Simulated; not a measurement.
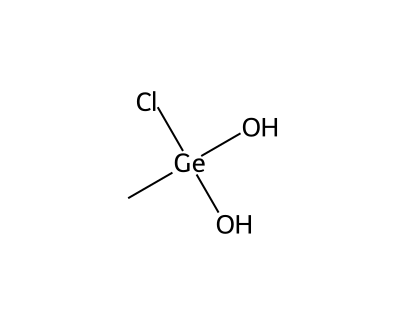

Figure made from data computed with an electronic-structure code.

Question: Write the SMILES.

Answer: [CH3][Ge]([OH])([OH])[Cl]

Question: What is the molecular formula?

Answer: CH5ClGeO2.

Run time: the PBE0-D4/def2-TZVP relaxation behind this (10 atoms in its input) took 24 s on one NVIDIA H100 GPU, with 2 threads of AMD EPYC 7R13. The host and GPU were shared, so the time is rough. The program was a development build.
